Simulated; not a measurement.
# Pulling apart: (CH2)4 chain with thiolate ends, between Au (111) faces with adatoms

Wanted: the geometry, energy and conductance at each step of a pull.

Calculated with an electronic-structure code; DFT PBE, plane waves, PAW; relaxation of a junction, electrodes held but for their tips, in the first sound run; inputs show where later runs differ.

## Step 1: Set-up

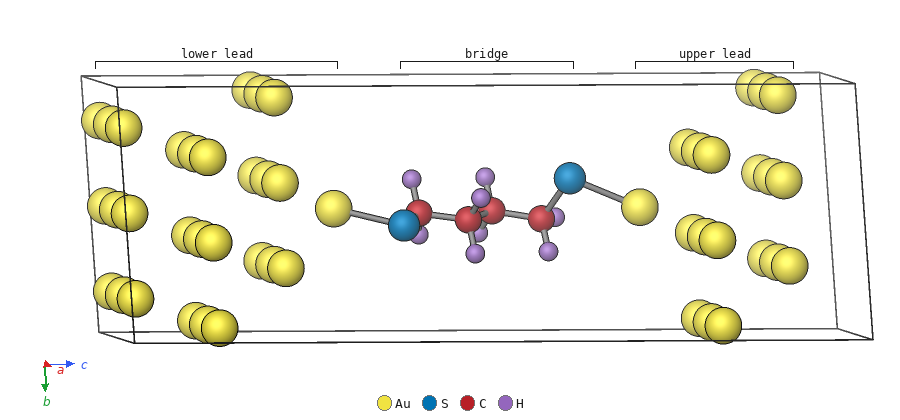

Start, viewed from the side, with the c axis across the page; gold yellow, sulfur blue, carbon red, hydrogen purple.

The cell holds 61 atoms: 47 Au, 2 S, 4 C and 8 H. Its edges and angles: a = 8.825 Å, b = 8.825 Å, c = 22.679 Å, α = 90.0°, β = 90.0°, γ = 60.0°. Regions: lower lead, 28 atoms (28 Au); bridge, 14 atoms (2 S, 4 C and 8 H); upper lead, 19 atoms (19 Au). The structure is stacked along c, and the current runs across the ab planes.

## Step 2: Relaxing the junction, displacement -1.2 Å

The bridge and the electrodes' tips relax, while 45 atoms stay at the lead's spacing, so that the ends still repeat as a lead. The trace starts at a displacement of -1.2 Å from the geometry as built.

File input.yaml:

```yaml
crystal:
  lattice:
    - [8.8246926292, 0.0, 0.0]
    - [4.4123463146, 7.6424079975, 0.0]
    - [0.0, 0.0, 22.6791582704]
  atoms:
    - { symbol: Au, position: [0.833333333, 0.833333333, 0.0] }
    - { symbol: Au, position: [0.833333333, 0.166666667, 0.0] }
    - { symbol: Au, position: [0.833333333, 0.5, 0.0] }
    - { symbol: Au, position: [0.166666667, 0.833333333, 0.0] }
    - { symbol: Au, position: [0.166666667, 0.166666667, 0.0] }
    - { symbol: Au, position: [0.166666667, 0.5, 0.0] }
    - { symbol: Au, position: [0.5, 0.833333333, 0.0] }
    - { symbol: Au, position: [0.5, 0.166666667, 0.0] }
    - { symbol: Au, position: [0.5, 0.5, 0.0] }
    - { symbol: Au, position: [0.944444444, 0.944444444, 0.105902393] }
    - { symbol: Au, position: [0.944444444, 0.277777778, 0.105902393] }
    - { symbol: Au, position: [0.944444444, 0.611111111, 0.105902393] }
    - { symbol: Au, position: [0.277777778, 0.944444444, 0.105902393] }
    - { symbol: Au, position: [0.277777778, 0.277777778, 0.105902393] }
    - { symbol: Au, position: [0.277777778, 0.611111111, 0.105902393] }
    - { symbol: Au, position: [0.611111111, 0.944444444, 0.105902393] }
    - { symbol: Au, position: [0.611111111, 0.277777778, 0.105902393] }
    - { symbol: Au, position: [0.611111111, 0.611111111, 0.105902393] }
    - { symbol: Au, position: [0.055555556, 0.055555556, 0.211804785] }
    - { symbol: Au, position: [0.055555556, 0.388888889, 0.211804785] }
    - { symbol: Au, position: [0.055555556, 0.722222222, 0.211804785] }
    - { symbol: Au, position: [0.388888889, 0.055555556, 0.211804785] }
    - { symbol: Au, position: [0.388888889, 0.388888889, 0.211804785] }
    - { symbol: Au, position: [0.388888889, 0.722222222, 0.211804785] }
    - { symbol: Au, position: [0.722222222, 0.055555556, 0.211804785] }
    - { symbol: Au, position: [0.722222222, 0.388888889, 0.211804785] }
    - { symbol: Au, position: [0.722222222, 0.722222222, 0.211804785] }
    - { symbol: Au, position: [0.5, 0.5, 0.292656671] }
    - { symbol: S, position: [0.583803433, 0.563111426, 0.382369783] }
    - { symbol: C, position: [0.43934202, 0.522130042, 0.410514317] }
    - { symbol: C, position: [0.46510299, 0.547825771, 0.475556605] }
    - { symbol: C, position: [0.339501764, 0.518571328, 0.514290935] }
    - { symbol: C, position: [0.352565787, 0.550131374, 0.579879688] }
    - { symbol: S, position: [0.55610274, 0.383474409, 0.61261721] }
    - { symbol: H, position: [0.304291308, 0.611782554, 0.414563887] }
    - { symbol: H, position: [0.467295443, 0.388265398, 0.402449274] }
    - { symbol: H, position: [0.60086279, 0.456657793, 0.48825607] }
    - { symbol: H, position: [0.441322263, 0.680876788, 0.482939451] }
    - { symbol: H, position: [0.360470475, 0.386394672, 0.507295522] }
    - { symbol: H, position: [0.205034898, 0.609613802, 0.500027532] }
    - { symbol: H, position: [0.245116916, 0.549002616, 0.603625381] }
    - { symbol: H, position: [0.340653827, 0.678391106, 0.586896019] }
    - { symbol: Au, position: [0.5, 0.5, 0.707343329] }
    - { symbol: Au, position: [0.277777778, 0.277777778, 0.788195215] }
    - { symbol: Au, position: [0.277777778, 0.611111111, 0.788195215] }
    - { symbol: Au, position: [0.277777778, 0.944444444, 0.788195215] }
    - { symbol: Au, position: [0.611111111, 0.277777778, 0.788195215] }
    - { symbol: Au, position: [0.611111111, 0.611111111, 0.788195215] }
    - { symbol: Au, position: [0.611111111, 0.944444444, 0.788195215] }
    - { symbol: Au, position: [0.944444444, 0.277777778, 0.788195215] }
    - { symbol: Au, position: [0.944444444, 0.611111111, 0.788195215] }
    - { symbol: Au, position: [0.944444444, 0.944444444, 0.788195215] }
    - { symbol: Au, position: [0.388888889, 0.388888889, 0.894097607] }
    - { symbol: Au, position: [0.388888889, 0.722222222, 0.894097607] }
    - { symbol: Au, position: [0.388888889, 0.055555556, 0.894097607] }
    - { symbol: Au, position: [0.722222222, 0.388888889, 0.894097607] }
    - { symbol: Au, position: [0.722222222, 0.722222222, 0.894097607] }
    - { symbol: Au, position: [0.722222222, 0.055555556, 0.894097607] }
    - { symbol: Au, position: [0.055555556, 0.388888889, 0.894097607] }
    - { symbol: Au, position: [0.055555556, 0.722222222, 0.894097607] }
    - { symbol: Au, position: [0.055555556, 0.055555556, 0.894097607] }
kpoints:
  mp_grid: { grid: [2, 2, 1] }
scf:
  occupations: { method: fermi_dirac, width: 0.1 }
hamiltonian:
  xc: pbe
relax:
  constraints:
    - { sites: [0, 1, 2, 3, 4, 5, 6, 7, 8, 9, 10, 11, 12, 13, 14, 15, 16, 17, 18, 19, 20, 21, 22, 23, 24, 25, 26, 43, 44, 45, 46, 47, 48, 49, 50, 51, 52, 53, 54, 55, 56, 57, 58, 59, 60] }
  f_tol: 0.05
  max_steps: 45
```

On the command line:

```bash
$ dft run input.yaml --threads 16 --pin off --max-ram 61440MiB --backend cuda --events-out ev --progress --plain --runs-dir out --max-vram 78GiB
```

Numbers of over 12 decimals in the logs are rounded to 6 here.

Log:

```text
Engine: dft, aarch64-unknown-linux-gnu
Pseudopotentials: kind: paw
Pseudopotential: Au, paw, valence charge 19, recommended cutoff 420 eV (normal), Au.paw
Pseudopotential: S, paw, valence charge 6, recommended cutoff 420 eV (normal), S.paw
Pseudopotential: C, paw, valence charge 4, recommended cutoff 420 eV (normal), C.paw
Pseudopotential: H, paw, valence charge 1, recommended cutoff 420 eV (normal), H.paw
Functional definition: PBE
  parameter kappa = 0.804
  parameter beta = 0.066725
  exchange = pbe_x(kappa = kappa, mu = beta*pi^2/3)
  correlation = pbe_c(beta = beta)
[...]
Crystal: 61 atoms, lattice volume = 1529.526 Å³
Basis set: ecut = 420 eV, 29925 PW (Γ), exchange–correlation on 120×120×320 points (8 copies of the dense FFT grid, shifted against one another)
Bands: 558, of which v1, the nominal top of the filled ones, is band 465 counted from 1 (464 counted from 0)
Symmetry: 1 space group operations
Space group: P1 (ITA 1), of the structure as read, at distance tolerance 1.2e-4 Å
k-points: 4
Non-local potential: Au, projectors of the file, l = 0: 3, l = 1: 2, l = 2: 2, l = 3: 1
Non-local potential: S, projectors of the file, l = 0: 2, l = 1: 2, l = 2: 2
Non-local potential: C, projectors of the file, l = 0: 2, l = 1: 2, l = 2: 1
Non-local potential: H, projectors of the file, l = 0: 2, l = 1: 1
PAW form: soft (Blöchl's): semilocal exchange-correlation on the pseudo side does not see the compensation charge
PAW one-centre angular grid: Au, 590 points (default); XC on 64 Gauss nodes
PAW one-centre angular grid: S, 110 points (default); XC on 64 Gauss nodes
PAW one-centre angular grid: C, 110 points (default); XC on 64 Gauss nodes
PAW one-centre angular grid: H, 110 points (default); XC on 64 Gauss nodes
Initial density: superposition of atomic densities (neutral atoms: chi_scale 0, normalization atom), corrected by the library's trained network
Initial wavefunctions: pseudopotential atomic-orbital guess
[...]
Functional: x = pbe(κ = 0.804, μ = 0.219515), c = pbe(β = 0.066725)
SCF iter   1: F=—  HF=-620944.359740 eV  |F-HF|=—  |Δ(HF+E_count)|=         —  Δρ=4.31e-3  dr2=4.41e0  ethr=1.77e-3  ⟨swp⟩=6.0  Hψ=8523  notcnv=0  defer=79
preconditioner: auto → LDOS  [metal: Δε(μ)=0.013 eV  Ē_g=8.970 eV  σ=0.100 eV  W_gap=0.03  n_scr=414 (ndim 8)  ℏωp=22.3 eV  f_vac=0.352  D(μ)=34.11/eV (n_scr^D=212)  β→1.0]
SCF iter   2: F=—  HF=-620944.159201 eV  |F-HF|=—  |Δ(HF+E_count)|=   2.01e-1  Δρ=2.45e-3  dr2=1.78e-1  ethr=4.75e-4  ⟨swp⟩=1.8  Hψ=2572  notcnv=0  defer=262
[...]
SCF iter   7: F=-620944.152255 eV  HF=-620944.152270 eV  |F-HF|=1.51e-5  |Δ(HF+E_count)|=   1.70e-5  Δρ=1.57e-5  dr2=1.67e-5  ethr=6.73e-9  ⟨swp⟩=2.8  Hψ=7234  notcnv=0
SCF 1 converged in 7 iterations: F = -620944.152255 eV  dr2 = 1.67e-5
  greatest PAW one-centre occupation: 1.000 electrons in one spin orbital (limit 2), on the Au atom at site 0 (counted from 0), in its partial waves of l = 0
relax step   1: F+E_penalty+E_count = -620944.15225498 eV  Δ(F+E_penalty+E_count) = +0.000e0 eV  max|allowed force component| = 4.547e0 eV/Å  Δτ_max = 0.0000 Å  (7 SCF iters, dr2 threshold 6.25e-5 eV, accepted)
[...]
preconditioner: auto → LDOS  [metal: Δε(μ)=0.133 eV  Ē_g=9.045 eV  σ=0.100 eV  W_gap=0.30  n_scr=414 (ndim 8)  ℏωp=22.3 eV  f_vac=0.351  D(μ)=30.75/eV (n_scr^D=186)  β→1.0]
[...]
SCF 2 converged in 6 iterations: F = -620945.561551 eV  dr2 = 8.42e-6
relax step   2: F+E_penalty+E_count = -620945.56155055 eV  Δ(F+E_penalty+E_count) = -1.409e0 eV  max|allowed force component| = 2.917e0 eV/Å  Δτ_max = 0.2000 Å  (6 SCF iters, dr2 threshold 1.00e-4 eV, accepted)
[...]
SCF 3 converged in 6 iterations: F = -620946.099271 eV  dr2 = 9.43e-6
relax step   3: F+E_penalty+E_count = -620946.09927113 eV  Δ(F+E_penalty+E_count) = -5.377e-1 eV  max|allowed force component| = 1.314e0 eV/Å  Δτ_max = 0.1947 Å  (6 SCF iters, dr2 threshold 1.00e-4 eV, accepted)
[... from here on, the SCF cycles and remarks between the steps are left out ...]
relax step   4: F+E_penalty+E_count = -620946.27806243 eV  Δ(F+E_penalty+E_count) = -1.788e-1 eV  max|allowed force component| = 6.512e-1 eV/Å  Δτ_max = 0.1935 Å  (6 SCF iters, dr2 threshold 1.00e-4 eV, accepted)
relax step   5: F+E_penalty+E_count = -620946.40922234 eV  Δ(F+E_penalty+E_count) = -1.312e-1 eV  max|allowed force component| = 1.939e-1 eV/Å  Δτ_max = 0.1940 Å  (6 SCF iters, dr2 threshold 8.60e-5 eV, accepted)
relax step   6: F+E_penalty+E_count = -620946.50763667 eV  Δ(F+E_penalty+E_count) = -9.841e-2 eV  max|allowed force component| = 1.567e-1 eV/Å  Δτ_max = 0.1948 Å  (6 SCF iters, dr2 threshold 3.33e-6 eV, accepted)
relax step   7: F+E_penalty+E_count = -620946.59989500 eV  Δ(F+E_penalty+E_count) = -9.226e-2 eV  max|allowed force component| = 9.928e-2 eV/Å  Δτ_max = 0.1925 Å  (9 SCF iters, accepted)
relax step   8: F+E_penalty+E_count = -620946.68243943 eV  Δ(F+E_penalty+E_count) = -8.254e-2 eV  max|allowed force component| = 1.077e-1 eV/Å  Δτ_max = 0.1920 Å  (6 SCF iters, dr2 threshold 3.96e-6 eV, accepted)
relax step   9: F+E_penalty+E_count = -620946.75701024 eV  Δ(F+E_penalty+E_count) = -7.457e-2 eV  max|allowed force component| = 3.022e-1 eV/Å  Δτ_max = 0.1985 Å  (6 SCF iters, dr2 threshold 4.66e-6 eV, accepted)
relax step  10: F+E_penalty+E_count = -620946.81473503 eV  Δ(F+E_penalty+E_count) = -5.772e-2 eV  max|allowed force component| = 2.420e-1 eV/Å  Δτ_max = 0.1944 Å  (6 SCF iters, dr2 threshold 9.14e-5 eV, accepted)
relax step  11: F+E_penalty+E_count = -620946.86990679 eV  Δ(F+E_penalty+E_count) = -5.517e-2 eV  max|allowed force component| = 9.124e-2 eV/Å  Δτ_max = 0.1912 Å  (6 SCF iters, dr2 threshold 3.76e-5 eV, accepted)
relax step  12: F+E_penalty+E_count = -620946.89507887 eV  Δ(F+E_penalty+E_count) = -2.517e-2 eV  max|allowed force component| = 1.004e-1 eV/Å  Δτ_max = 0.1949 Å  (9 SCF iters, accepted)
relax step  13: F+E_penalty+E_count = -620946.90292792 eV  Δ(F+E_penalty+E_count) = -7.849e-3 eV  max|allowed force component| = 6.013e-2 eV/Å  Δτ_max = 0.1481 Å  (8 SCF iters, accepted)
relax step  14: F+E_penalty+E_count = -620946.90454911 eV  Δ(F+E_penalty+E_count) = -1.621e-3 eV  max|allowed force component| = 5.194e-2 eV/Å  Δτ_max = 0.0373 Å  (7 SCF iters, accepted)
[...]
relax step  15: F+E_penalty+E_count = -620946.90562467 eV  Δ(F+E_penalty+E_count) = -1.076e-3 eV  max|allowed force component| = 1.399e-2 eV/Å  Δτ_max = 0.0431 Å  (7 SCF iters, accepted)
[...]
F+E_penalty+E_count = -620946.90562467 eV   max|allowed force component| = 1.399e-2 eV/Å
  atoms:
    - { symbol: Au, position: [0.833333, 0.833333, 0.0] }
    - { symbol: Au, position: [0.833333, 0.166667, 0.0] }
    - { symbol: Au, position: [0.833333, 0.5, 0.0] }
    - { symbol: Au, position: [0.166666667, 0.833333, 0.0] }
    - { symbol: Au, position: [0.166666667, 0.166667, 0.0] }
    - { symbol: Au, position: [0.166666667, 0.5, 0.0] }
    - { symbol: Au, position: [0.500000, 0.833333, 0.0] }
    - { symbol: Au, position: [0.5, 0.166667, 0.0] }
    - { symbol: Au, position: [0.5, 0.5, 0.0] }
    - { symbol: Au, position: [0.944444, 0.944444, 0.105902] }
    - { symbol: Au, position: [0.944444, 0.277778, 0.105902] }
    - { symbol: Au, position: [0.944444, 0.611111, 0.105902] }
    - { symbol: Au, position: [0.277778, 0.944444, 0.105902] }
    - { symbol: Au, position: [0.277777778, 0.277778, 0.105902] }
    - { symbol: Au, position: [0.277777778, 0.611111, 0.105902] }
    - { symbol: Au, position: [0.611111111, 0.944444, 0.105902] }
    - { symbol: Au, position: [0.611111111, 0.277778, 0.105902] }
    - { symbol: Au, position: [0.611111111, 0.611111, 0.105902] }
    - { symbol: Au, position: [0.055556, 0.055555556, 0.211805] }
    - { symbol: Au, position: [0.055556, 0.388889, 0.211805] }
    - { symbol: Au, position: [0.055556, 0.722222, 0.211805] }
    - { symbol: Au, position: [0.388888889, 0.055555556, 0.211805] }
    - { symbol: Au, position: [0.388888889, 0.388889, 0.211805] }
    - { symbol: Au, position: [0.388889, 0.722222, 0.211805] }
    - { symbol: Au, position: [0.722222, 0.055555556, 0.211805] }
    - { symbol: Au, position: [0.722222, 0.388889, 0.211805] }
    - { symbol: Au, position: [0.722222, 0.722222, 0.211805] }
    - { symbol: Au, position: [0.494264, 0.509019, 0.307637] }
    - { symbol: S, position: [0.513296, 0.532305, 0.406579] }
    - { symbol: C, position: [0.312901, 0.548994, 0.437252] }
    - { symbol: C, position: [0.310623, 0.578319, 0.503636] }
    - { symbol: C, position: [0.165215, 0.563382, 0.534969] }
    - { symbol: C, position: [0.172123, 0.576407, 0.602143] }
    - { symbol: S, position: [0.373375, 0.388820, 0.631683] }
    - { symbol: H, position: [0.198546, 0.656521, 0.415470] }
    - { symbol: H, position: [0.313494, 0.426667, 0.427770] }
    - { symbol: H, position: [0.437368, 0.480634, 0.522414] }
    - { symbol: H, position: [0.296839, 0.707443, 0.512284] }
    - { symbol: H, position: [0.173303, 0.438303, 0.523313] }
    - { symbol: H, position: [0.035634, 0.667618, 0.520061] }
    - { symbol: H, position: [0.061137, 0.573407, 0.622815] }
    - { symbol: H, position: [0.166942, 0.698646, 0.615074] }
    - { symbol: Au, position: [0.497472, 0.502443, 0.693405] }
    - { symbol: Au, position: [0.277777778, 0.277778, 0.788195215] }
    - { symbol: Au, position: [0.277777778, 0.611111, 0.788195215] }
    - { symbol: Au, position: [0.277778, 0.944444, 0.788195215] }
    - { symbol: Au, position: [0.611111111, 0.277778, 0.788195215] }
    - { symbol: Au, position: [0.611111111, 0.611111, 0.788195215] }
    - { symbol: Au, position: [0.611111111, 0.944444, 0.788195215] }
    - { symbol: Au, position: [0.944444, 0.277778, 0.788195215] }
    - { symbol: Au, position: [0.944444, 0.611111, 0.788195215] }
    - { symbol: Au, position: [0.944444, 0.944444, 0.788195215] }
    - { symbol: Au, position: [0.388888889, 0.388889, 0.894098] }
    - { symbol: Au, position: [0.388889, 0.722222, 0.894098] }
    - { symbol: Au, position: [0.388888889, 0.055555556, 0.894098] }
    - { symbol: Au, position: [0.722222, 0.388889, 0.894098] }
    - { symbol: Au, position: [0.722222, 0.722222, 0.894098] }
    - { symbol: Au, position: [0.722222, 0.055555556, 0.894098] }
    - { symbol: Au, position: [0.055556, 0.388889, 0.894098] }
    - { symbol: Au, position: [0.055556, 0.722222, 0.894098] }
    - { symbol: Au, position: [0.055556, 0.055555556, 0.894098] }
```

Run time: 24 s. Hardware: 1 × NVIDIA GB200 with 16 threads of Arm Neoverse V2, shared host; peak memory 1.7 GiB.

This run has no spin polarisation although its electron count is odd.

Relaxation path:

```csv
step,energy less that of the first step (eV),largest force component (eV/Å)
1,0.0000,4.5467
2,-1.4093,2.9166
3,-1.9470,1.3137
4,-2.1258,0.6512
5,-2.2570,0.1939
6,-2.3554,0.1567
7,-2.4476,0.0993
8,-2.5302,0.1077
9,-2.6048,0.3022
10,-2.6625,0.2420
11,-2.7177,0.0912
12,-2.7428,0.1004
13,-2.7507,0.0601
14,-2.7523,0.0519
15,-2.7534,0.0140
```

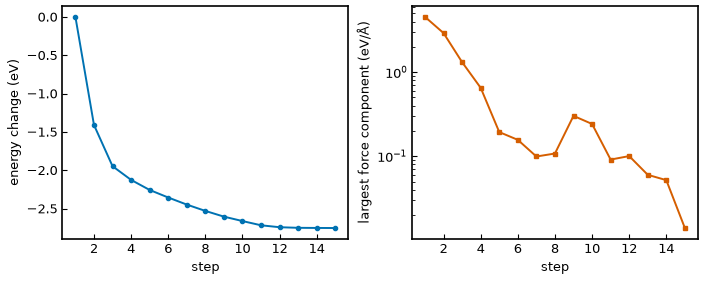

Energy and largest force along the relaxation.

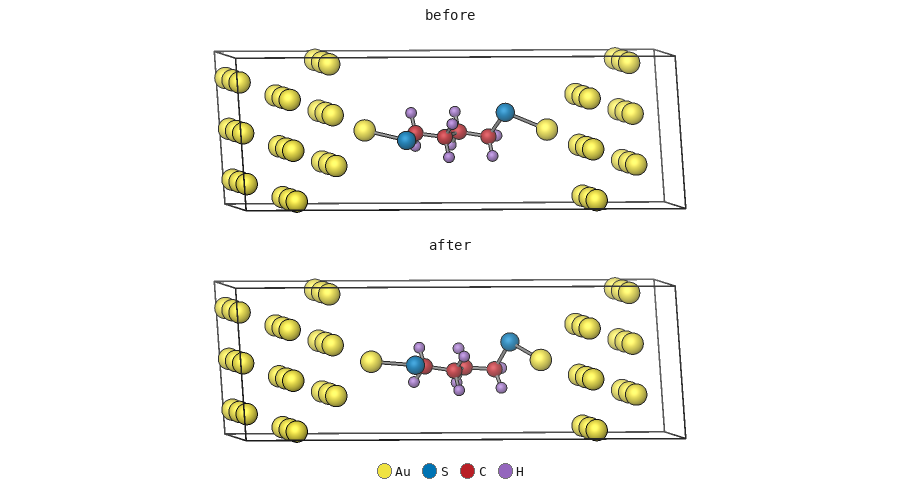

Before and after, at one scale.

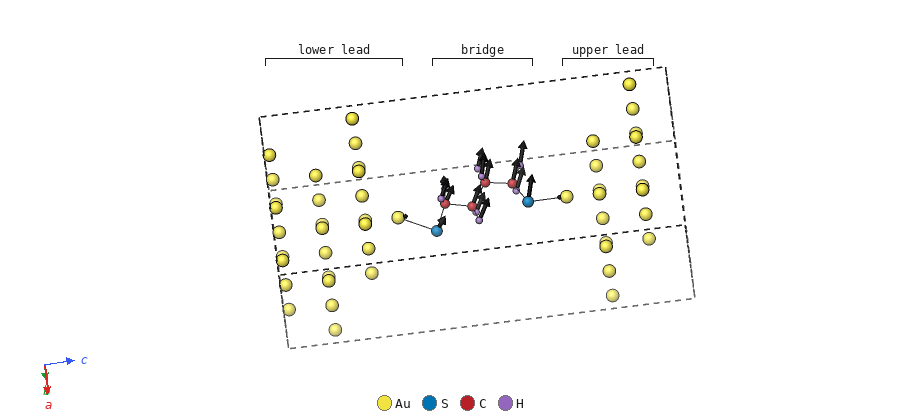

Displacements in the relaxation, scaled; the longest in the cell stands for 1.65 Å.

The atoms that moved most (Å):

```csv
atom,dx,dy,dz,length
S34,-1.589,0.041,0.432,1.647
H41,-1.516,0.187,0.435,1.588
H42,-1.444,0.155,0.639,1.586
C33,-1.476,0.201,0.505,1.573
H37,-1.337,0.183,0.775,1.556
H39,-1.423,0.397,0.363,1.521
C32,-1.340,0.342,0.469,1.461
C31,-1.229,0.233,0.637,1.403
```

This step gave:

```
energy at zero smearing : -620946.4046 eV
```

The largest force component on a free atom ends at 0.014 eV/Å, under the limit of 0.05. 

[end of part 1 of 5]

[Logs are printed without paths, hosts, clocks, repeated set-up lines and the standing remarks that a program may print on its own settings, such as how far it seeks lower states.]

[Hosts, paths, dates, database ids (printed as entryN), source tags and the programs' standing remarks are cut or masked in the printed files.]
